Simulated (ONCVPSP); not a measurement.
**Ti: generating and testing an ONCV potential**

Task: generate the file, and judge it by its errors in other configurations, its logarithmic derivatives, its ghosts and its cutoff.

Method: ONCVPSP 4.0.1.1 (patched build), LDA (Perdew-Wang 92), scalar-relativistic.

### Step 1. Starting point

The settings as typed:

```
element                 : titanium (Ti, Z = 22)
type                    : optimised norm-conserving Vanderbilt (ONCV)
frozen core             : [Ne]
valence charge          : 12
reference configuration : 3s2 3p6 3d2 4s2
partial waves           : 3s+4s: rc 1.95 bohr, ncon 5, nbas 8, qcut 5.5 1/bohr, 2 projectors; 3p: rc 1.20 bohr, ncon 5, nbas 9, qcut 7.4 1/bohr, 2 projectors, debl 1.1 Ha; 3d: rc 1.85 bohr, ncon 3, nbas 6, qcut 9.7 1/bohr, 2 projectors, debl 2.3 Ha
local potential         : polynomial inside 0.90 bohr (lpopt 5, dvloc0 -1 Ha)
core correction         : polynomial model core, fcfact 0.6
```

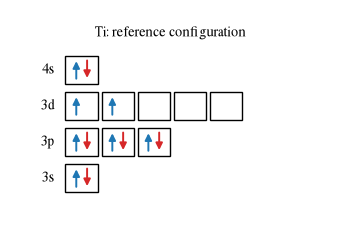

The outer shells as boxes. The arrows follow Hund's rule for the drawing; the calculation itself is spin-unpolarised.

The nodes and maxima of the atom's own shells, from an earlier all-electron run, set the scale for the radii.

All-electron outer shells of the reference configuration (LDA (PZ), scalar-relativistic, ld1.x):

```json
{"shell": "2p", "level (eV)": "-443.98", "outermost node (bohr)": "–", "outermost maximum (bohr)": "0.22"}
{"shell": "3s", "level (eV)": "-62.26", "outermost node (bohr)": "0.40", "outermost maximum (bohr)": "0.87"}
{"shell": "3p", "level (eV)": "-38.78", "outermost node (bohr)": "0.37", "outermost maximum (bohr)": "0.90"}
{"shell": "4s", "level (eV)": "-4.60", "outermost node (bohr)": "1.25", "outermost maximum (bohr)": "2.88"}
{"shell": "3d", "level (eV)": "-4.46", "outermost node (bohr)": "–", "outermost maximum (bohr)": "0.97"}
{"shell": "4p", "level (eV)": "-1.54", "outermost node (bohr)": "1.39", "outermost maximum (bohr)": "3.80"}
```

### Step 2. The generation run

Contents of Ti.dat:

```
# ATOM AND REFERENCE CONFIGURATION
# atsym  z   nc   nv     iexc    psfile
  Ti 22.00    3    4  -001012      upf
#
#   n    l    f
    1    0    2.00
    2    0    2.00
    2    1    6.00
    3    0    2.00
    3    1    6.00
    3    2    2.00
    4    0    2.00
#
# PSEUDOPOTENTIAL AND OPTIMIZATION
# lmax
    2
#
#   l,   rc,      ep,       ncon, nbas, qcut
    0    1.95    0.00    5    8    5.50
    1    1.20    0.00    5    9    7.40
    2    1.85    0.00    3    6    9.70
#
# LOCAL POTENTIAL
# lloc, lpopt,  rc(5),   dvloc0
    4    5    0.90   -1.00
#
# VANDERBILT-KLEINMAN-BYLANDER PROJECTORs
# l, nproj, debl
    0    2    3.40
    1    2    1.10
    2    2    2.30
#
# MODEL CORE CHARGE
# icmod, fcfact, rcfact
    1    0.60    0.00
#
# LOG DERIVATIVE ANALYSIS
# epsh1, epsh2, depsh
   -4.00    5.00    0.02
#
# OUTPUT GRID
# rlmax, drl
    6.00    0.01
#
# TEST CONFIGURATIONS
# ncnf
    4
# nvcnf
#   n    l    f
    4
    3    0    2.00
    3    1    6.00
    3    2    2.00
    4    0    1.00
#
    4
    3    0    2.00
    3    1    6.00
    3    2    2.00
    4    0    0.00
#
    4
    3    0    2.00
    3    1    6.00
    3    2    1.00
    4    0    0.00
#
    4
    3    0    2.00
    3    1    6.00
    3    2    3.00
    4    0    1.00
#
```

Launch:

```
oncvpsp.x < Ti.dat > Ti.out
```

What the program wrote to Ti.out (without the consistency checks and plot data):

```text
ONCVPSP  (Optimized Norm-Conservinng Vanderbilt PSeudopotential)
scalar-relativistic version 4.0.1.1, modified

#   n    l    f        energy (Ha)
    1    0    2.00    -1.7845688E+02
    2    0    2.00    -1.9677955E+01
    2    1    6.00    -1.6315622E+01
    3    0    2.00    -2.2882850E+00
    3    1    6.00    -1.4255109E+00
    3    2    2.00    -1.6405499E-01
    4    0    2.00    -1.6882006E-01

Reference configufation results
  iterations    25
  all-electron total energy (Ha)   -8.51724606D+02

Begin loop to  construct optimized pseudo wave functions
and semi-local pseudopoentials for all angular momenta

Calculating optimized projector #   1

 for l=   0

    Fraction of norm inside rc  0.978965
    Optimizing pswf for qcut=   5.50 a_B^-1,  ecut=  15.11 Ha
    Residual kinetic energy error=  8.44D-05 Ha

    Energy error per electron        Cutoff
         Ha          eV             Ha
         0.01000     0.27211        5.42
         0.00100     0.02721        7.43
         0.00010     0.00272       14.67
         0.00001     0.00027       41.21

Calculating optimized projector #   2

 for l=   0

    Fraction of norm inside rc  0.085032
    Optimizing pswf for qcut=   5.50 a_B^-1,  ecut=  15.11 Ha
    Residual kinetic energy error=  8.47D-05 Ha

    Energy error per electron        Cutoff
         Ha          eV             Ha
         0.01000     0.27211        4.18
         0.00100     0.02721        6.38
         0.00010     0.00272       14.68
         0.00001     0.00027       44.05

WARNING wellstate: negative energy specified for n= 4 l=  1
WARNING scattering state with energy  0.25000000
WARNING will be used for the first projector

   Wellstate for l =  1  n =  4
     eigenvalue =   0.2500
     asymptotic potential =   0.7500
     half-point radius =  3.6169

Calculating optimized projector #   1

 for l=   1

    Fraction of norm inside rc  0.654616
    Optimizing pswf for qcut=   7.39 a_B^-1,  ecut=  27.32 Ha
    Residual kinetic energy error=  4.35D-04 Ha

    Energy error per electron        Cutoff
         Ha          eV             Ha
         0.01000     0.27211       14.68
         0.00100     0.02721       19.37
         0.00010     0.00272      130.82
         0.00001     0.00027      178.10

Calculating optimized projector #   2

 for l=   1

    Fraction of norm inside rc  0.072157
    Optimizing pswf for qcut=   7.39 a_B^-1,  ecut=  27.32 Ha
    Residual kinetic energy error=  8.38D-05 Ha

    Energy error per electron        Cutoff
         Ha          eV             Ha
         0.01000     0.27211       12.30
         0.00100     0.02721       16.83
         0.00010     0.00272       23.34
         0.00001     0.00027       82.10

   Wellstate for l =  2  n =  5
     eigenvalue =   2.1359
     asymptotic potential =   2.6359
     half-point radius =  3.5364

Calculating optimized projector #   1

 for l=   2

    Fraction of norm inside rc  0.696307
    Optimizing pswf for qcut=   9.71 a_B^-1,  ecut=  47.15 Ha
    Residual kinetic energy error=  1.22D-07 Ha

    Energy error per electron        Cutoff
         Ha          eV             Ha
         0.01000     0.27211       23.02
         0.00100     0.02721       28.42
         0.00010     0.00272       32.65
         0.00001     0.00027       36.12

Calculating optimized projector #   2

 for l=   2

    Fraction of norm inside rc  0.179697
    Optimizing pswf for qcut=   9.71 a_B^-1,  ecut=  47.15 Ha
    Residual kinetic energy error=  2.34D-07 Ha

    Energy error per electron        Cutoff
         Ha          eV             Ha
         0.01000     0.27211       26.73
         0.00100     0.02721       32.95
         0.00010     0.00272       37.79
         0.00001     0.00027       41.74

Construct Vanderbilt / Kleinmman-Bylander projectors

B matrix Hermiticity error, ll=   0
   1   2    1.3556E-04

  Orthonormal projector coefficients  1.0976E+01  1.3641E+00

B matrix Hermiticity error, ll=   1
   1   2    1.5082E-04

  Orthonormal projector coefficients  8.3985E+00  2.1645E+00

B matrix Hermiticity error, ll=   2
   1   2   -1.1932E-04

  Orthonormal projector coefficients -2.6762E+00 -2.3893E+00

Model core correction analysis
  based on d2Exc/dn_idn_j

d2excae - all-electron derivatives

   -3.941201D-02   -3.634924D-02   -2.382463D-02   -2.127753D-03
   -3.634950D-02   -3.438045D-02   -2.325625D-02   -2.183102D-03
   -2.382521D-02   -2.325662D-02   -1.799432D-02   -2.084621D-03
   -2.127833D-03   -2.183170D-03   -2.084715D-03   -5.401776D-04

d2excps - pseudofunction derivatives with no core correction

   -4.853521D-02   -3.986780D-02   -2.492974D-02   -2.977969D-03
   -3.986864D-02   -3.799083D-02   -2.601660D-02   -2.404955D-03
   -2.493033D-02   -2.601705D-02   -2.011463D-02   -2.027067D-03
   -2.978341D-03   -2.405041D-03   -2.027162D-03   -6.100396D-04

rms 2nd derivative error    3.007971E-03

Polynomial model core charge

d2excps - pseudofunction derivatives with core correction

   -3.632385D-02   -3.462573D-02   -2.327287D-02   -2.026509D-03
   -3.462564D-02   -3.505476D-02   -2.493117D-02   -2.018226D-03
   -2.327312D-02   -2.493152D-02   -1.966426D-02   -1.911260D-03
   -2.026561D-03   -2.018284D-03   -1.911353D-03   -5.350774D-04

rms 2nd derivative error    1.251930E-03

Pseudoatom total energy  -58.368778

Diagnostic tests using Vanderbilt-Kleinman-Bylander pseudopotentials
  1 or more projectors used as specified by nproj input data

   l    rcore       rmatch      e in        delta e   norm test  slope test

   0   1.9503507   2.0095676  -2.2882850   0.0000013   1.0001174   1.0001025
   0   1.9503507   2.0095676  -0.1688201   0.0000011   1.0000166   1.0000128

   1   1.2013686   1.2378447  -1.4255109  -0.0000162   1.0001034   1.0001337
   1   1.2013686   1.2378447   0.2500000   0.0000027   1.0002543   1.0002543

   2   1.8592118   1.9156615  -0.1640550  -0.0000030   1.0000374   1.0000315
   2   1.8592118   1.9156615   2.1359450   0.0000221   1.0001070   1.0001070

 Testing for bound ghosts
   n   l    E NL Schr. Eq   E Basis Diag.   E Cutoff

   1   0       -2.288284       -2.288278     69.65
   2   0       -0.168819       -0.136188     69.65

   2   1       -1.425527       -1.424094    273.52

   3   2       -0.164058       -0.160725     53.22

 Testing for highly-localized positive-energy ghosts
       l    <radius>/rc     E Basis Diag.   E Cutoff

       0        0.939757        5.623978     69.65  WARNING - GHOST(+)

Test configuration 0

   n   l     f        eae           eps        diff
   1   0  2.0000 -178.45687637
   2   0  2.0000  -19.67795495
   2   1  6.0000  -16.31562159
   3   0  2.0000   -2.28828505   -2.28828373    1.32D-06
   3   1  6.0000   -1.42551092   -1.42552710   -1.62D-05
   3   2  2.0000   -0.16405499   -0.16405795   -2.95D-06
   4   0  2.0000   -0.16882006   -0.16881901    1.06D-06

    Total energies and differences
      AE_ref= -8.51724606D+02  AE_tst= -8.51724606D+02  dif=  0.00D+00
      PS_ref= -5.83687780D+01  PS_tst= -5.83687780D+01  dif= -7.11D-15
      PSP excitation error=  7.11D-15

Test configuration 1

   n   l     f        eae           eps        diff
   1   0  2.0000 -178.73136222
   2   0  2.0000  -19.94720071
   2   1  6.0000  -16.58532779
   3   0  2.0000   -2.55900775   -2.55995303   -9.45D-04
   3   1  6.0000   -1.69622116   -1.69666638   -4.45D-04
   3   2  2.0000   -0.42781689   -0.42809240   -2.76D-04
   4   0  1.0000   -0.38931355   -0.38931979   -6.24D-06

    Total energies and differences
      AE_ref= -8.51724606D+02  AE_tst= -8.51447921D+02  dif=  2.77D-01
      PS_ref= -5.83687780D+01  PS_tst= -5.80920753D+01  dif=  2.77D-01
      PSP excitation error= -1.74D-05

Test configuration 2

   n   l     f        eae           eps        diff
   1   0  2.0000 -179.05615175
   2   0  2.0000  -20.26433794
   2   1  6.0000  -16.90312419
   3   0  2.0000   -2.87616906   -2.87889379   -2.72D-03
   3   1  6.0000   -2.01267984   -2.01395535   -1.28D-03
   3   2  2.0000   -0.73231406   -0.73310086   -7.87D-04

    Total energies and differences
      AE_ref= -8.51724606D+02  AE_tst= -8.50941027D+02  dif=  7.84D-01
      PS_ref= -5.83687780D+01  PS_tst= -5.75851053D+01  dif=  7.84D-01
      PSP excitation error= -9.33D-05

Test configuration 3

   n   l     f        eae           eps        diff
   1   0  2.0000 -179.69203829
   2   0  2.0000  -20.93074979
   2   1  6.0000  -17.56673171
   3   0  2.0000   -3.48197900   -3.48148170    4.97D-04
   3   1  6.0000   -2.60642134   -2.60317205    3.25D-03
   3   2  1.0000   -1.28396954   -1.27742226    6.55D-03

    Total energies and differences
      AE_ref= -8.51724606D+02  AE_tst= -8.49941690D+02  dif=  1.78D+00
      PS_ref= -5.83687780D+01  PS_tst= -5.65877800D+01  dif=  1.78D+00
      PSP excitation error=  1.92D-03

Test configuration 4

   n   l     f        eae           eps        diff
   1   0  2.0000 -178.33812221
   2   0  2.0000  -19.53799626
   2   1  6.0000  -16.17773479
   3   0  2.0000   -2.16595109   -2.16695871   -1.01D-03
   3   1  6.0000   -1.30854463   -1.30871093   -1.66D-04
   3   2  3.0000   -0.07669659   -0.07697228   -2.76D-04
   4   0  1.0000   -0.14238092   -0.14199311    3.88D-04

    Total energies and differences
      AE_ref= -8.51724606D+02  AE_tst= -8.51685892D+02  dif=  3.87D-02
      PS_ref= -5.83687780D+01  PS_tst= -5.83305300D+01  dif=  3.82D-02
      PSP excitation error=  4.67D-04
```

It took 5.3 s on 1 thread of Neoverse-N1, shared host.

The projector energies used in the p channel were -1.426, 0.250 Ha; the program set a typed value aside.

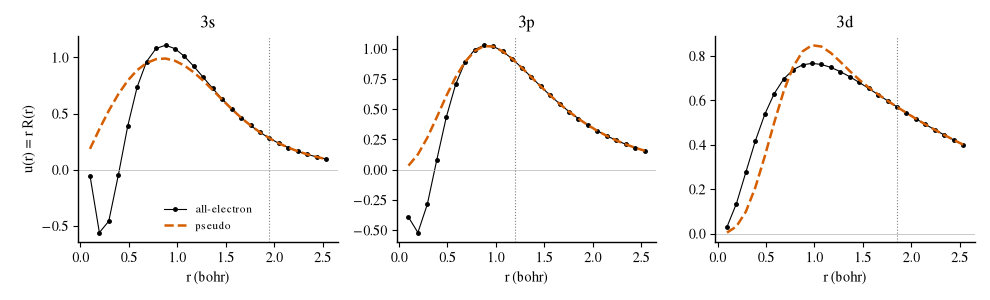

All-electron and pseudo partial waves (3s, 3p, 3d), with the matching radii dotted. The curves join 26 sampled radii, too few to resolve the innermost nodes.

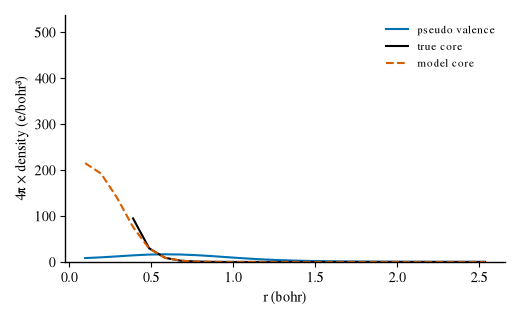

Valence density, true core and model core. The true core is left out near the nucleus, where the program caps it.

### Step 3. The configuration tests of the same run

Excitation and ionisation energies from 3s2 3p6 3d2 4s2, with the error of the potential.

```csv
valence configuration,charge,ΔE all-electron (eV),error AE − PS (meV)
3s2 3p6 3d2 4s1,+1,7.529,-0.5
3s2 3p6 3d2 4s0,+2,21.322,-2.5
3s2 3p6 3d1 4s0,+3,48.516,+52
3s2 3p6 3d3 4s1,0,1.053,+13
```

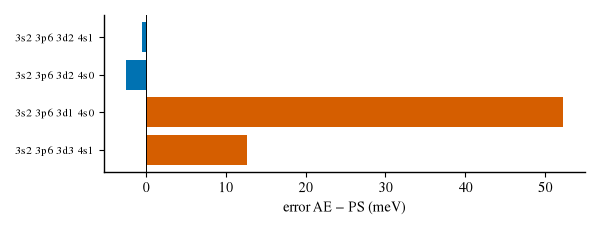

Error of the potential in each test configuration.

### Step 4. Scattering by logarithmic derivatives

Taken from the files of the generation run. The phase is arctan(r·R′/R) of the radial function R, unwrapped, with energies in Ha. A pole is an energy at which the radial function vanishes at the test radius. The pseudo phase is shifted by a multiple of π to meet the all-electron one at the reference energy. Levels narrower than the energy grid can be missing from the poles. The last column is the largest difference on the grid between −0.5 and +0.5 Ha.

| channel | radius (bohr) | reference (Ha) | poles AE | poles PS | window around the reference with phases within 0.05 rad (Ha) | largest difference near zero (rad) |
| --- | --- | --- | --- | --- | --- | --- |
| s | 1.97 | -0.17 | -2.15, 3.48 | -2.15, 3.32 | below 4.2 | 0.001 |
| p | 1.22 | -1.43 | 1.06 | 1.06 | the whole range | 0.000 |
| d | 1.88 | -0.16 | 0.33 | 0.33 | the whole range | 0.000 |

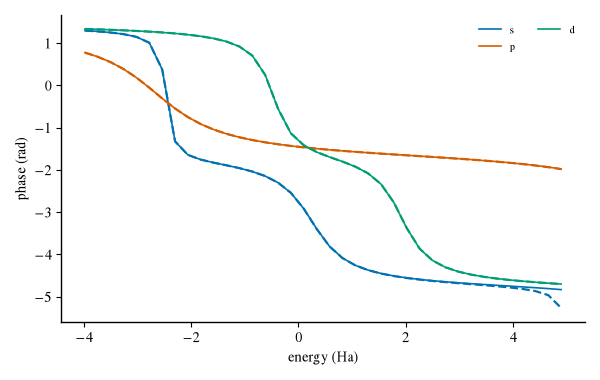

All-electron (solid) and pseudo (dashed) phases against energy.

### Step 5. Convergence and ghost test

Read off the output, the cutoffs (Ha) at which the residual kinetic energy of the hardest occupied pseudo-wave falls to 1 and 0.1 mHa per electron: 28 Ha and 131 Ha.

The program's own ghost test: no bound ghost flagged; GHOST(+) flagged for s at 153.0 eV.

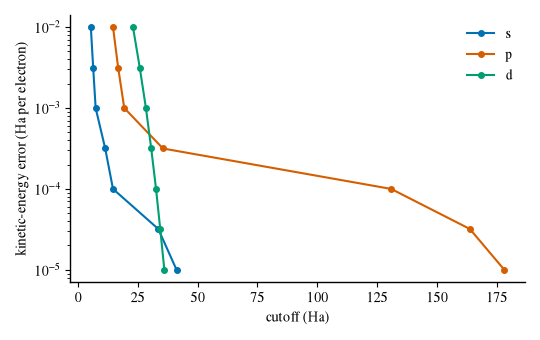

Convergence profile of the first projector's wave in each channel.

### Step 6. What came out

| quantity | value |
| --- | --- |
| cutoffs for 1 and 0.1 mHa per electron, occupied waves | 28 Ha and 131 Ha |
| bound ghosts | none found |
| GHOST(+) flags | s at 153 eV |
| largest test error (AE − PS) | +52 meV, for 3s2 3p6 3d1 4s0 |
| largest phase difference near zero energy, channels read | 0.001 rad |
| rms error of d²Exc/dn², without and with the model core | 3.01 and 1.25 mHa |
| projector energies reset by the program | p: -1.426, 0.250 Ha |

What this shows: By total energies transferability is fair: the largest error is 52 meV on 48.5 eV, for 3s2 3p6 3d1 4s0. That test lies far up in energy; among those under 40 eV, nearer to bonding, the largest error is 13 meV. The potential is of middling hardness: the looser tolerance needs 28 Ha. The tighter tolerance needs 131 Ha, and converged work needs a cutoff nearer that. At the looser tolerance the 3d wave is the slowest; 3p needs 19 Ha. The program's ghost test flags no bound state. Near zero energy the phases of the channels with partial waves agree within 0.001 rad. The program also flags highly localised states, GHOST(+) (s). These are tests on the free atom; a crystal test is still owed.
